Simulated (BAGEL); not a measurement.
# SO3 (sulfur trioxide): RI-MP2/6-311+G(d,p) (density fitting with cc-pvqz-jkfit)

What is the energy change on altering one bond length of SO3 (sulfur trioxide) at RI-MP2/6-311+G** (density fitting with cc-pvqz-jkfit)? 

Program for the calculation: BAGEL 1.2.2.

4 further runs of the same task are left out: 3 that didn't finish, 1 set aside as unsound or not needed.

## 1. Starting point

SO3: 4 atoms, total charge 0, spin state singlet. As SMILES, `O=S(=O)=O`. The coordinates come from a PBE0-D4/def2-TZVP relaxation.

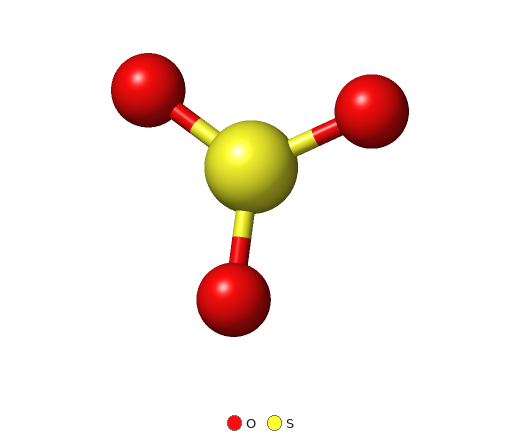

Viewed from a chosen angle; oxygen red, sulfur yellow.

## 2. The energy at RI-MP2/6-311+G(d,p) (density fitting with cc-pvqz-jkfit)

The input, input.json:

```json
{ "bagel" : [

{
  "title" : "molecule",
  "basis" : "6-311+gss.json",
  "df_basis" : "cc-pvqz-jkfit",
  "angstrom" : true,
  "geometry" : [
    { "atom" : "O", "xyz" : [   -1.121570,   -0.684610,    0.536720 ] },
    { "atom" : "S", "xyz" : [    0.000010,   -0.000030,   -0.000040 ] },
    { "atom" : "O", "xyz" : [    1.308940,   -0.327680,    0.440460 ] },
    { "atom" : "O", "xyz" : [   -0.187380,    1.012320,   -0.977150 ] }
  ]
},
{
  "title" : "hf"
},
{
  "title" : "mp2",
  "ncore" : 8
}

]}
```

The basis set 6-311+G** is read from a file made from the Basis Set Exchange's data (not shown).

Launch:

```sh
$ BAGEL_NUM_THREADS=1 BAGEL input.json > input.out
```

The log of the run:

```text
* using 1 threads per process

  ===============================================================
  ===============================================================

  *** Geometry ***

  { "atom" : "O", "xyz" : [     -2.119460,     -1.293725,      1.014254 ] },
  { "atom" : "S", "xyz" : [      0.000019,     -0.000057,     -0.000076 ] },
  { "atom" : "O", "xyz" : [      2.473538,     -0.619225,      0.832349 ] },
  { "atom" : "O", "xyz" : [     -0.354097,      1.913008,     -1.846546 ] },

  Number of auxiliary basis functions:      466

  Since a DF basis is specified, we compute 2- and 3-index integrals:
    o Being stored without compression. Storage requirement is 0.034 GB

  Number of basis functions:       96
  Number of electrons      :       40

    * METHOD: MOLECULE                             0.21

  *** RHF ***

  === Nuclear Repulsion ===
   184.4889543587

      * DIIS with orbital gradients will be used.

  === RHF iteration (6-311+gss.json) ===
      0       -621.70704938          0.03349131           0.06
      1       -621.87866503          0.02518893           0.06
      2       -622.05632261          0.00139737           0.06
      3       -622.05736490          0.00039588           0.06
      4       -622.05747022          0.00008694           0.06
      5       -622.05747635          0.00002238           0.06
      6       -622.05747676          0.00000452           0.06
      7       -622.05747678          0.00000143           0.06
      8       -622.05747678          0.00000034           0.06
      9       -622.05747678          0.00000007           0.06
     10       -622.05747678          0.00000004           0.06
     11       -622.05747678          0.00000001           0.06
     12       -622.05747678          0.00000000           0.06
    * SCF iteration converged.

    * Permanent dipole moment:
           (   -0.000048,     0.000093,     0.000122) a.u.

    * METHOD: HF                                   0.89

  *** RHF ***

  === Nuclear Repulsion ===
   184.4889543587

      * DIIS with orbital gradients will be used.

  === RHF iteration (6-311+gss.json) ===
      0       -622.05747678          0.00000000           0.06
    * SCF iteration converged.

    * Permanent dipole moment:
           (   -0.000048,     0.000093,     0.000122) a.u.

  === DF-MP2 calculation ===

    * freezing 8 orbitals
    * 3-index integral transformation done
    * assembly done

      MP2 correlation energy:   -0.7510987458      0.04

      MP2 total energy:       -622.8085755265

    * METHOD: MP2                                  0.17

  ===============================================================
```

It took 1.4 s on 1 thread of Arm Neoverse V1, shared host; peak memory 0.12 GiB.

## 3. The distorted shape at the same level

The input, mp2.json:

```json
{ "bagel" : [

{
  "title" : "molecule",
  "basis" : "6-311+gss.json",
  "df_basis" : "cc-pvqz-jkfit",
  "angstrom" : true,
  "geometry" : [
    { "atom" : "O", "xyz" : [   -2.467478,   -1.506113,    1.180838 ] },
    { "atom" : "S", "xyz" : [    0.000010,   -0.000030,   -0.000040 ] },
    { "atom" : "O", "xyz" : [    1.308940,   -0.327680,    0.440460 ] },
    { "atom" : "O", "xyz" : [   -0.187380,    1.012320,   -0.977150 ] }
  ]
},
{
  "title" : "hf"
},
{
  "title" : "mp2",
  "ncore" : 8
}

]}
```

The basis set 6-311+G** is read from a file made from the Basis Set Exchange's data (not shown).

Launch:

```sh
$ BAGEL_NUM_THREADS=1 BAGEL mp2.json > mp2.out
```

The log of the run:

```text
* using 1 threads per process

  ===============================================================
  ===============================================================

  *** Geometry ***

  { "atom" : "O", "xyz" : [     -4.662858,     -2.846141,      2.231460 ] },
  { "atom" : "S", "xyz" : [      0.000019,     -0.000057,     -0.000076 ] },
  { "atom" : "O", "xyz" : [      2.473538,     -0.619225,      0.832349 ] },
  { "atom" : "O", "xyz" : [     -0.354097,      1.913008,     -1.846546 ] },

  Number of auxiliary basis functions:      466

  Since a DF basis is specified, we compute 2- and 3-index integrals:
    o Being stored without compression. Storage requirement is 0.034 GB

  Number of basis functions:       96
  Number of electrons      :       40

    * METHOD: MOLECULE                             0.20

  *** RHF ***

  === Nuclear Repulsion ===
   147.7376012437

      * DIIS with orbital gradients will be used.

  === RHF iteration (6-311+gss.json) ===
      0       -620.52324929          0.04920137           0.06
      1       -613.97185264          0.05889814           0.06
      2       -619.79326178          0.05385856           0.06
      3       -620.18237431          0.04413825           0.06
      4       -620.84850514          0.02884062           0.06
      5       -621.71747095          0.01138839           0.06
      6       -621.87734493          0.00461100           0.06
      7       -621.90869695          0.00184802           0.06
      8       -621.91066145          0.00079278           0.06
      9       -621.91111248          0.00025063           0.06
     10       -621.91114926          0.00006102           0.06
     11       -621.91115150          0.00001784           0.06
     12       -621.91115185          0.00000438           0.06
     13       -621.91115187          0.00000234           0.06
     14       -621.91115187          0.00000111           0.06
     15       -621.91115187          0.00000033           0.06
     16       -621.91115187          0.00000013           0.06
     17       -621.91115187          0.00000003           0.06
     18       -621.91115187          0.00000001           0.06
     19       -621.91115187          0.00000001           0.06
    * SCF iteration converged.

    * Permanent dipole moment:
           (    0.642201,     0.392081,    -0.307272) a.u.

    * METHOD: HF                                   1.33

  *** RHF ***

  === Nuclear Repulsion ===
   147.7376012437

      * DIIS with orbital gradients will be used.

  === RHF iteration (6-311+gss.json) ===
      0       -621.91115187          0.00000001           0.06
    * SCF iteration converged.

    * Permanent dipole moment:
           (    0.642201,     0.392080,    -0.307272) a.u.

  === DF-MP2 calculation ===

    * freezing 8 orbitals
    * 3-index integral transformation done
    * assembly done

      MP2 correlation energy:   -0.6872420430      0.04

      MP2 total energy:       -622.5983939122

    * METHOD: MP2                                  0.18

  ===============================================================
```

Run time: 1.9 s. Hardware: 1 thread of Arm Neoverse V1, shared host; peak memory 0.12 GiB.

## 4. Results

At RI-MP2/6-311+G** (density fitting with cc-pvqz-jkfit), 8 core orbitals frozen:

| quantity | value |
| --- | --- |
| first shape: total energy | -622.80858 Eh |
| first shape: correlation energy (8 core orbitals frozen) | -751.1 mEh |
| distorted shape: total energy | -622.59839 Eh |
| distorted shape: correlation energy (8 core orbitals frozen) | -687.2 mEh |
| energy change with the O1–S2 bond stretched from 1.419 to 3.123 Å | 5.719 eV |

In words: One bond (distorted shape) is far stretched, which a spin-restricted single reference describes badly; perturbation theory on it can break down and give far too much correlation. With the O1–S2 bond stretched from 1.419 to 3.123 Å the energy rises by 5.72 eV (132 kcal/mol). The first shape isn't relaxed at this level, so the change isn't measured from a minimum. A restricted reference can't describe the breaking bond well at this length.
